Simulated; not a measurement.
**AlNH$_{6}$Se: molecular dynamics (part 1 of 3)**

- system: AlNH$_{6}$Se
- method: RKS B3LYP-D4/def2-SVP

It belongs to a series of runs on one base structure; here: dynamics from the highest image of the converged band. Figures and captions count atoms from 1; the log counts them from 0 in places.

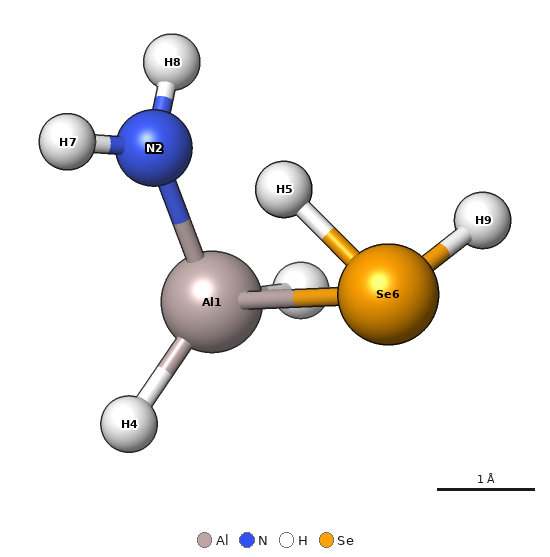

The input geometry (ball-and-stick view, seen at a tilt; atoms are numbered from 1 in the order of the input). Sticks mark near contacts. Bond lengths as drawn: Al–H 1.58 Å, Al–N 1.85 Å, Al–Se 2.78 Å, H–N 1.02 Å and H–Se 1.48 to 1.55 Å.

### Input
```yaml
crystal:
  periodic: [false, false, false]
  atoms:
    - { symbol: Al, position_ang: [-0.005683, 0.945925, -0.540025] }
    - { symbol: "N", position_ang: [1.067064, -0.55727, -0.386001] }
    - { symbol: H, position_ang: [-1.136827, 0.87543, -1.647432] }
    - { symbol: H, position_ang: [0.625327, 2.278758, 0.03872] }
    - { symbol: H, position_ang: [-0.062548, -0.764627, 1.044278] }
    - { symbol: Se, position_ang: [-1.285661, -0.072163, 1.708295] }
    - { symbol: H, position_ang: [2.039681, -0.486975, -0.089836] }
    - { symbol: H, position_ang: [0.983262, -1.342189, -1.030456] }
    - { symbol: H, position_ang: [-2.224715, -0.876788, 0.902559] }
basis:
  gaussian: { orbitals: def2-SVP }
hamiltonian:
  xc: b3lyp
  dispersion: d4
md:
  timestep: 0.5
  n_steps: 200
  ensemble: nve
  temperature: 300.0
  initial_velocities: maxwell_boltzmann
  seed: 11096
```

Hardware: 2 threads of Intel Xeon (Sapphire Rapids), 16 GiB of memory available, shared host.

Run as:
```bash
dft run input.yaml --threads 2 --pin off --max-ram 3072MiB --backend cpu --events-out ev --progress --plain --runs-dir out
```

### Log
```
Engine: dft, x86_64-unknown-linux-gnu
Functional definition: B3LYP
  parameter a0 = 0.2
  parameter ax = 0.72
  parameter ac = 0.81
  exchange = (1 - a0 - ax)*slater_x + ax*b88_x + a0*exact_x
  correlation = (1 - ac)*vwn_rpa_c + ac*lyp_c
986 factors; integrals over basis functions are off by at most 4.5e-4 eV
mean field evaluation 1: about -73518.5016 eV, gradient 5.7e1 eV
mean field evaluation 2: about -73498.7403 eV, gradient 1.0e2 eV
mean field evaluation 4: about -73525.2886 eV, gradient 4.7e0 eV
mean field evaluation 8: about -73525.3466 eV, gradient 2.3e-2 eV
mean field -73525.34664217 eV, -2702.0066518299 hartree, gradient 1.4e-5 eV, S^2 0.000000; 0 other end points of the search recorded, 0 dependent functions left out
the calculation of the forces begins
reference -73525.34689614 eV, -2702.0066611629 hartree; 30, 30 occupied and 64, 64 virtual orbitals, 986 factors
md step     0: t =     0.00 fs  T =   300.0 K  F+E_penalty+E_count = -73525.62752418 eV  E_kin = 0.271446 eV  conserved = -73525.35607819 eV  (24 SCF iters)
these checks for a lower state are left out or cut short: starts, cluster_reference, orbital_swaps, neighbouring_geometries, increment
986 factors; integrals over basis functions are off by at most 4.7e-4 eV
mean field evaluation 16: about -73525.3296 eV, gradient 1.1e0 eV
mean field -73525.33767379 eV, -2702.0063222479 hartree, gradient 3.0e-5 eV, S^2 0.000000; 0 other end points of the search recorded, 0 dependent functions left out
the calculation of the forces begins
reference -73525.33792709 eV, -2702.0063315566 hartree; 30, 30 occupied and 64, 64 virtual orbitals, 986 factors
md step     1: t =     0.50 fs  T =   290.4 K  F+E_penalty+E_count = -73525.61871559 eV  E_kin = 0.262786 eV  conserved = -73525.35593008 eV  (25 SCF iters, 3 dispersion substeps)
[... from here on the SCF iterations and repeated set-up lines of each step are left out, up to the last step ...]
md step     2: t =     1.00 fs  T =   265.3 K  F+E_penalty+E_count = -73525.59548505 eV  E_kin = 0.240074 eV  conserved = -73525.35541080 eV  (25 SCF iters, 3 dispersion substeps)
md step     3: t =     1.50 fs  T =   233.5 K  F+E_penalty+E_count = -73525.56603139 eV  E_kin = 0.211300 eV  conserved = -73525.35473184 eV  (25 SCF iters, 3 dispersion substeps)
md step     4: t =     2.00 fs  T =   206.2 K  F+E_penalty+E_count = -73525.54084897 eV  E_kin = 0.186608 eV  conserved = -73525.35424118 eV  (26 SCF iters, 3 dispersion substeps)
md step     5: t =     2.50 fs  T =   191.5 K  F+E_penalty+E_count = -73525.52746926 eV  E_kin = 0.173269 eV  conserved = -73525.35420018 eV  (26 SCF iters, 3 dispersion substeps)
md step     6: t =     3.00 fs  T =   190.1 K  F+E_penalty+E_count = -73525.52655987 eV  E_kin = 0.171971 eV  conserved = -73525.35458932 eV  (25 SCF iters, 3 dispersion substeps)
md step     7: t =     3.50 fs  T =   195.7 K  F+E_penalty+E_count = -73525.53219365 eV  E_kin = 0.177063 eV  conserved = -73525.35513054 eV  (25 SCF iters, 3 dispersion substeps)
md step     8: t =     4.00 fs  T =   199.4 K  F+E_penalty+E_count = -73525.53596373 eV  E_kin = 0.180459 eV  conserved = -73525.35550499 eV  (25 SCF iters, 3 dispersion substeps)
md step     9: t =     4.50 fs  T =   194.8 K  F+E_penalty+E_count = -73525.53182530 eV  E_kin = 0.176275 eV  conserved = -73525.35554995 eV  (24 SCF iters, 3 dispersion substeps)
md step    10: t =     5.00 fs  T =   180.6 K  F+E_penalty+E_count = -73525.51871561 eV  E_kin = 0.163417 eV  conserved = -73525.35529857 eV  (24 SCF iters, 3 dispersion substeps)
md step    11: t =     5.50 fs  T =   160.6 K  F+E_penalty+E_count = -73525.50022318 eV  E_kin = 0.145325 eV  conserved = -73525.35489802 eV  (26 SCF iters, 3 dispersion substeps)
md step    12: t =     6.00 fs  T =   141.4 K  F+E_penalty+E_count = -73525.48241139 eV  E_kin = 0.127900 eV  conserved = -73525.35451157 eV  (25 SCF iters, 3 dispersion substeps)
md step    13: t =     6.50 fs  T =   129.3 K  F+E_penalty+E_count = -73525.47126815 eV  E_kin = 0.117006 eV  conserved = -73525.35426196 eV  (22 SCF iters, 3 dispersion substeps)
md step    14: t =     7.00 fs  T =   128.7 K  F+E_penalty+E_count = -73525.47071160 eV  E_kin = 0.116495 eV  conserved = -73525.35421618 eV  (22 SCF iters, 3 dispersion substeps)
md step    15: t =     7.50 fs  T =   140.4 K  F+E_penalty+E_count = -73525.48146630 eV  E_kin = 0.127078 eV  conserved = -73525.35438827 eV  (23 SCF iters, 3 dispersion substeps)
md step    16: t =     8.00 fs  T =   161.4 K  F+E_penalty+E_count = -73525.50081602 eV  E_kin = 0.146073 eV  conserved = -73525.35474256 eV  (25 SCF iters, 3 dispersion substeps)
md step    17: t =     8.50 fs  T =   185.7 K  F+E_penalty+E_count = -73525.52319988 eV  E_kin = 0.168009 eV  conserved = -73525.35519131 eV  (26 SCF iters, 3 dispersion substeps)
md step    18: t =     9.00 fs  T =   205.6 K  F+E_penalty+E_count = -73525.54166282 eV  E_kin = 0.186067 eV  conserved = -73525.35559571 eV  (25 SCF iters, 3 dispersion substeps)
md step    19: t =     9.50 fs  T =   214.7 K  F+E_penalty+E_count = -73525.55008352 eV  E_kin = 0.194292 eV  conserved = -73525.35579117 eV  (26 SCF iters, 3 dispersion substeps)
md step    20: t =    10.00 fs  T =   210.1 K  F+E_penalty+E_count = -73525.54572057 eV  E_kin = 0.190067 eV  conserved = -73525.35565382 eV  (25 SCF iters, 3 dispersion substeps)
md step    21: t =    10.50 fs  T =   194.3 K  F+E_penalty+E_count = -73525.53100592 eV  E_kin = 0.175807 eV  conserved = -73525.35519851 eV  (24 SCF iters, 3 dispersion substeps)
md step    22: t =    11.00 fs  T =   175.2 K  F+E_penalty+E_count = -73525.51315665 eV  E_kin = 0.158524 eV  conserved = -73525.35463260 eV  (25 SCF iters, 3 dispersion substeps)
md step    23: t =    11.50 fs  T =   162.1 K  F+E_penalty+E_count = -73525.50092061 eV  E_kin = 0.146646 eV  conserved = -73525.35427413 eV  (24 SCF iters, 3 dispersion substeps)
md step    24: t =    12.00 fs  T =   160.7 K  F+E_penalty+E_count = -73525.49978228 eV  E_kin = 0.145441 eV  conserved = -73525.35434133 eV  (25 SCF iters, 3 dispersion substeps)
md step    25: t =    12.50 fs  T =   170.1 K  F+E_penalty+E_count = -73525.50872834 eV  E_kin = 0.153944 eV  conserved = -73525.35478390 eV  (26 SCF iters, 3 dispersion substeps)
md step    26: t =    13.00 fs  T =   183.1 K  F+E_penalty+E_count = -73525.52099491 eV  E_kin = 0.165673 eV  conserved = -73525.35532199 eV  (26 SCF iters, 3 dispersion substeps)
md step    27: t =    13.50 fs  T =   190.7 K  F+E_penalty+E_count = -73525.52821479 eV  E_kin = 0.172556 eV  conserved = -73525.35565921 eV  (25 SCF iters, 3 dispersion substeps)
md step    28: t =    14.00 fs  T =   187.1 K  F+E_penalty+E_count = -73525.52493836 eV  E_kin = 0.169282 eV  conserved = -73525.35565681 eV  (25 SCF iters, 3 dispersion substeps)
md step    29: t =    14.50 fs  T =   171.9 K  F+E_penalty+E_count = -73525.51088446 eV  E_kin = 0.155523 eV  conserved = -73525.35536112 eV  (24 SCF iters, 3 dispersion substeps)
md step    30: t =    15.00 fs  T =   149.7 K  F+E_penalty+E_count = -73525.49038720 eV  E_kin = 0.135465 eV  conserved = -73525.35492223 eV  (25 SCF iters, 3 dispersion substeps)
md step    31: t =    15.50 fs  T =   127.8 K  F+E_penalty+E_count = -73525.47015247 eV  E_kin = 0.115649 eV  conserved = -73525.35450304 eV  (26 SCF iters, 3 dispersion substeps)
md step    32: t =    16.00 fs  T =   113.3 K  F+E_penalty+E_count = -73525.45671040 eV  E_kin = 0.102485 eV  conserved = -73525.35422537 eV  (24 SCF iters, 3 dispersion substeps)
md step    33: t =    16.50 fs  T =   110.8 K  F+E_penalty+E_count = -73525.45443269 eV  E_kin = 0.100276 eV  conserved = -73525.35415672 eV  (23 SCF iters, 3 dispersion substeps)
md step    34: t =    17.00 fs  T =   121.7 K  F+E_penalty+E_count = -73525.46440702 eV  E_kin = 0.110096 eV  conserved = -73525.35431125 eV  (23 SCF iters, 3 dispersion substeps)
md step    35: t =    17.50 fs  T =   143.2 K  F+E_penalty+E_count = -73525.48419003 eV  E_kin = 0.129538 eV  conserved = -73525.35465235 eV  (25 SCF iters, 3 dispersion substeps)
md step    36: t =    18.00 fs  T =   169.5 K  F+E_penalty+E_count = -73525.50842000 eV  E_kin = 0.153330 eV  conserved = -73525.35509049 eV  (26 SCF iters, 3 dispersion substeps)
md step    37: t =    18.50 fs  T =   193.2 K  F+E_penalty+E_count = -73525.53029788 eV  E_kin = 0.174814 eV  conserved = -73525.35548398 eV  (25 SCF iters, 3 dispersion substeps)
md step    38: t =    19.00 fs  T =   208.0 K  F+E_penalty+E_count = -73525.54384053 eV  E_kin = 0.188171 eV  conserved = -73525.35566993 eV  (26 SCF iters, 3 dispersion substeps)
md step    39: t =    19.50 fs  T =   210.9 K  F+E_penalty+E_count = -73525.54639605 eV  E_kin = 0.190865 eV  conserved = -73525.35553138 eV  (25 SCF iters, 3 dispersion substeps)
md step    40: t =    20.00 fs  T =   204.7 K  F+E_penalty+E_count = -73525.54033461 eV  E_kin = 0.185243 eV  conserved = -73525.35509178 eV  (25 SCF iters, 3 dispersion substeps)
md step    41: t =    20.50 fs  T =   196.7 K  F+E_penalty+E_count = -73525.53254028 eV  E_kin = 0.177980 eV  conserved = -73525.35456042 eV  (25 SCF iters, 3 dispersion substeps)
md step    42: t =    21.00 fs  T =   195.5 K  F+E_penalty+E_count = -73525.53115039 eV  E_kin = 0.176908 eV  conserved = -73525.35424268 eV  (25 SCF iters, 3 dispersion substeps)
md step    43: t =    21.50 fs  T =   206.3 K  F+E_penalty+E_count = -73525.54097326 eV  E_kin = 0.186640 eV  conserved = -73525.35433297 eV  (25 SCF iters, 3 dispersion substeps)
md step    44: t =    22.00 fs  T =   227.5 K  F+E_penalty+E_count = -73525.56061126 eV  E_kin = 0.205848 eV  conserved = -73525.35476323 eV  (25 SCF iters, 3 dispersion substeps)
md step    45: t =    22.50 fs  T =   252.2 K  F+E_penalty+E_count = -73525.58346899 eV  E_kin = 0.228213 eV  conserved = -73525.35525617 eV  (25 SCF iters, 3 dispersion substeps)
md step    46: t =    23.00 fs  T =   272.3 K  F+E_penalty+E_count = -73525.60187404 eV  E_kin = 0.246342 eV  conserved = -73525.35553176 eV  (24 SCF iters, 3 dispersion substeps)
md step    47: t =    23.50 fs  T =   282.8 K  F+E_penalty+E_count = -73525.61134090 eV  E_kin = 0.255871 eV  conserved = -73525.35546997 eV  (25 SCF iters, 3 dispersion substeps)
md step    48: t =    24.00 fs  T =   284.5 K  F+E_penalty+E_count = -73525.61252934 eV  E_kin = 0.257402 eV  conserved = -73525.35512685 eV  (24 SCF iters, 3 dispersion substeps)
md step    49: t =    24.50 fs  T =   282.8 K  F+E_penalty+E_count = -73525.61053013 eV  E_kin = 0.255878 eV  conserved = -73525.35465216 eV  (24 SCF iters, 3 dispersion substeps)
md step    50: t =    25.00 fs  T =   285.6 K  F+E_penalty+E_count = -73525.61262291 eV  E_kin = 0.258419 eV  conserved = -73525.35420362 eV  (24 SCF iters, 3 dispersion substeps)
md step    51: t =    25.50 fs  T =   300.5 K  F+E_penalty+E_count = -73525.62582459 eV  E_kin = 0.271927 eV  conserved = -73525.35389758 eV  (24 SCF iters, 3 dispersion substeps)
md step    52: t =    26.00 fs  T =   332.9 K  F+E_penalty+E_count = -73525.65500621 eV  E_kin = 0.301200 eV  conserved = -73525.35380636 eV  (24 SCF iters, 3 dispersion substeps)
md step    53: t =    26.50 fs  T =   384.4 K  F+E_penalty+E_count = -73525.70174741 eV  E_kin = 0.347782 eV  conserved = -73525.35396530 eV  (25 SCF iters, 3 dispersion substeps)
md step    54: t =    27.00 fs  T =   452.5 K  F+E_penalty+E_count = -73525.76382147 eV  E_kin = 0.409430 eV  conserved = -73525.35439114 eV  (24 SCF iters, 3 dispersion substeps)
md step    55: t =    27.50 fs  T =   530.5 K  F+E_penalty+E_count = -73525.83508960 eV  E_kin = 0.479995 eV  conserved = -73525.35509472 eV  (24 SCF iters, 3 dispersion substeps)
md step    56: t =    28.00 fs  T =   607.3 K  F+E_penalty+E_count = -73525.90561431 eV  E_kin = 0.549524 eV  conserved = -73525.35609058 eV  (24 SCF iters, 3 dispersion substeps)
md step    57: t =    28.50 fs  T =   668.1 K  F+E_penalty+E_count = -73525.96186219 eV  E_kin = 0.604478 eV  conserved = -73525.35738420 eV  (25 SCF iters, 3 dispersion substeps)
md step    58: t =    29.00 fs  T =   694.4 K  F+E_penalty+E_count = -73525.98721405 eV  E_kin = 0.628335 eV  conserved = -73525.35887898 eV  (25 SCF iters, 3 dispersion substeps)
md step    59: t =    29.50 fs  T =   667.7 K  F+E_penalty+E_count = -73525.96421874 eV  E_kin = 0.604104 eV  conserved = -73525.36011448 eV  (24 SCF iters, 3 dispersion substeps)
md step    60: t =    30.00 fs  T =   577.2 K  F+E_penalty+E_count = -73525.88220301 eV  E_kin = 0.522231 eV  conserved = -73525.35997247 eV  (24 SCF iters, 3 dispersion substeps)
md step    61: t =    30.50 fs  T =   437.9 K  F+E_penalty+E_count = -73525.75339153 eV  E_kin = 0.396247 eV  conserved = -73525.35714457 eV  (25 SCF iters, 3 dispersion substeps)
md step    62: t =    31.00 fs  T =   305.5 K  F+E_penalty+E_count = -73525.62868269 eV  E_kin = 0.276387 eV  conserved = -73525.35229531 eV  (24 SCF iters, 3 dispersion substeps)
md step    63: t =    31.50 fs  T =   258.1 K  F+E_penalty+E_count = -73525.58310156 eV  E_kin = 0.233562 eV  conserved = -73525.34953929 eV  (24 SCF iters, 3 dispersion substeps)
md step    64: t =    32.00 fs  T =   336.4 K  F+E_penalty+E_count = -73525.65657035 eV  E_kin = 0.304356 eV  conserved = -73525.35221412 eV  (24 SCF iters, 3 dispersion substeps)
md step    65: t =    32.50 fs  T =   499.2 K  F+E_penalty+E_count = -73525.80946879 eV  E_kin = 0.451714 eV  conserved = -73525.35775509 eV  (24 SCF iters, 3 dispersion substeps)
md step    66: t =    33.00 fs  T =   658.9 K  F+E_penalty+E_count = -73525.95751696 eV  E_kin = 0.596178 eV  conserved = -73525.36133849 eV  (24 SCF iters, 3 dispersion substeps)
md step    67: t =    33.50 fs  T =   749.8 K  F+E_penalty+E_count = -73526.03997676 eV  E_kin = 0.678474 eV  conserved = -73525.36150242 eV  (24 SCF iters, 3 dispersion substeps)
md step    68: t =    34.00 fs  T =   757.7 K  F+E_penalty+E_count = -73526.04525619 eV  E_kin = 0.685594 eV  conserved = -73525.35966259 eV  (24 SCF iters, 3 dispersion substeps)
md step    69: t =    34.50 fs  T =   703.6 K  F+E_penalty+E_count = -73525.99412407 eV  E_kin = 0.636666 eV  conserved = -73525.35745782 eV  (24 SCF iters, 3 dispersion substeps)
md step    70: t =    35.00 fs  T =   619.3 K  F+E_penalty+E_count = -73525.91603723 eV  E_kin = 0.560320 eV  conserved = -73525.35571752 eV  (24 SCF iters, 3 dispersion substeps)
md step    71: t =    35.50 fs  T =   531.6 K  F+E_penalty+E_count = -73525.83567690 eV  E_kin = 0.481039 eV  conserved = -73525.35463761 eV  (25 SCF iters, 3 dispersion substeps)
md step    72: t =    36.00 fs  T =   458.3 K  F+E_penalty+E_count = -73525.76885566 eV  E_kin = 0.414717 eV  conserved = -73525.35413863 eV  (25 SCF iters, 3 dispersion substeps)
md step    73: t =    36.50 fs  T =   407.7 K  F+E_penalty+E_count = -73525.72298939 eV  E_kin = 0.368923 eV  conserved = -73525.35406664 eV  (24 SCF iters, 3 dispersion substeps)
md step    74: t =    37.00 fs  T =   381.1 K  F+E_penalty+E_count = -73525.69909954 eV  E_kin = 0.344844 eV  conserved = -73525.35425525 eV  (25 SCF iters, 3 dispersion substeps)
md step    75: t =    37.50 fs  T =   375.5 K  F+E_penalty+E_count = -73525.69425877 eV  E_kin = 0.339727 eV  conserved = -73525.35453146 eV  (25 SCF iters, 3 dispersion substeps)
md step    76: t =    38.00 fs  T =   386.3 K  F+E_penalty+E_count = -73525.70426522 eV  E_kin = 0.349544 eV  conserved = -73525.35472151 eV  (25 SCF iters, 3 dispersion substeps)
md step    77: t =    38.50 fs  T =   410.7 K  F+E_penalty+E_count = -73525.72633801 eV  E_kin = 0.371648 eV  conserved = -73525.35469020 eV  (24 SCF iters, 3 dispersion substeps)
md step    78: t =    39.00 fs  T =   449.5 K  F+E_penalty+E_count = -73525.76113803 eV  E_kin = 0.406717 eV  conserved = -73525.35442073 eV  (24 SCF iters, 3 dispersion substeps)
md step    79: t =    39.50 fs  T =   507.1 K  F+E_penalty+E_count = -73525.81290846 eV  E_kin = 0.458817 eV  conserved = -73525.35409140 eV  (24 SCF iters, 3 dispersion substeps)
md step    80: t =    40.00 fs  T =   588.6 K  F+E_penalty+E_count = -73525.88668792 eV  E_kin = 0.532618 eV  conserved = -73525.35407020 eV  (25 SCF iters, 3 dispersion substeps)
md step    81: t =    40.50 fs  T =   694.1 K  F+E_penalty+E_count = -73525.98283372 eV  E_kin = 0.628052 eV  conserved = -73525.35478128 eV  (24 SCF iters, 3 dispersion substeps)
md step    82: t =    41.00 fs  T =   811.7 K  F+E_penalty+E_count = -73526.09095948 eV  E_kin = 0.734460 eV  conserved = -73525.35649936 eV  (26 SCF iters, 3 dispersion substeps)
md step    83: t =    41.50 fs  T =   914.3 K  F+E_penalty+E_count = -73526.18643093 eV  E_kin = 0.827276 eV  conserved = -73525.35915453 eV  (24 SCF iters, 3 dispersion substeps)
md step    84: t =    42.00 fs  T =   962.1 K  F+E_penalty+E_count = -73526.23255849 eV  E_kin = 0.870497 eV  conserved = -73525.36206190 eV  (23 SCF iters, 3 dispersion substeps)
md step    85: t =    42.50 fs  T =   916.3 K  F+E_penalty+E_count = -73526.19257121 eV  E_kin = 0.829063 eV  conserved = -73525.36350837 eV  (23 SCF iters, 3 dispersion substeps)
md step    86: t =    43.00 fs  T =   768.3 K  F+E_penalty+E_count = -73526.05616348 eV  E_kin = 0.695148 eV  conserved = -73525.36101527 eV  (24 SCF iters, 3 dispersion substeps)
md step    87: t =    43.50 fs  T =   573.3 K  F+E_penalty+E_count = -73525.87294687 eV  E_kin = 0.518738 eV  conserved = -73525.35420870 eV  (24 SCF iters, 3 dispersion substeps)
md step    88: t =    44.00 fs  T =   443.9 K  F+E_penalty+E_count = -73525.75008616 eV  E_kin = 0.401630 eV  conserved = -73525.34845647 eV  (25 SCF iters, 3 dispersion substeps)
md step    89: t =    44.50 fs  T =   466.6 K  F+E_penalty+E_count = -73525.77232590 eV  E_kin = 0.422202 eV  conserved = -73525.35012414 eV  (25 SCF iters, 3 dispersion substeps)
md step    90: t =    45.00 fs  T =   617.8 K  F+E_penalty+E_count = -73525.91587776 eV  E_kin = 0.558961 eV  conserved = -73525.35691639 eV  (24 SCF iters, 3 dispersion substeps)
md step    91: t =    45.50 fs  T =   792.1 K  F+E_penalty+E_count = -73526.07847131 eV  E_kin = 0.716669 eV  conserved = -73525.36180281 eV  (25 SCF iters, 3 dispersion substeps)
md step    92: t =    46.00 fs  T =   900.6 K  F+E_penalty+E_count = -73526.17730890 eV  E_kin = 0.814883 eV  conserved = -73525.36242577 eV  (23 SCF iters, 3 dispersion substeps)
md step    93: t =    46.50 fs  T =   916.8 K  F+E_penalty+E_count = -73526.19016055 eV  E_kin = 0.829522 eV  conserved = -73525.36063835 eV  (23 SCF iters, 3 dispersion substeps)
md step    94: t =    47.00 fs  T =   857.8 K  F+E_penalty+E_count = -73526.13454541 eV  E_kin = 0.776122 eV  conserved = -73525.35842360 eV  (24 SCF iters, 3 dispersion substeps)
md step    95: t =    47.50 fs  T =   754.3 K  F+E_penalty+E_count = -73526.03912333 eV  E_kin = 0.682551 eV  conserved = -73525.35657252 eV  (25 SCF iters, 3 dispersion substeps)
md step    96: t =    48.00 fs  T =   635.5 K  F+E_penalty+E_count = -73525.93017226 eV  E_kin = 0.575014 eV  conserved = -73525.35515815 eV  (25 SCF iters, 3 dispersion substeps)
md step    97: t =    48.50 fs  T =   524.7 K  F+E_penalty+E_count = -73525.82884796 eV  E_kin = 0.474739 eV  conserved = -73525.35410854 eV  (25 SCF iters, 3 dispersion substeps)
md step    98: t =    49.00 fs  T =   439.7 K  F+E_penalty+E_count = -73525.75130046 eV  E_kin = 0.397877 eV  conserved = -73525.35342396 eV  (25 SCF iters, 3 dispersion substeps)
md step    99: t =    49.50 fs  T =   392.4 K  F+E_penalty+E_count = -73525.70823000 eV  E_kin = 0.355093 eV  conserved = -73525.35313704 eV  (25 SCF iters, 3 dispersion substeps)
```

Run time: the B3LYP-D4/def2-SVP dynamics run behind this (9 atoms in its input) needed 4.7 min (wall time) on 2 threads of Intel Xeon Platinum 8488C (Sapphire Rapids). The machine was shared, and the program was a development build.
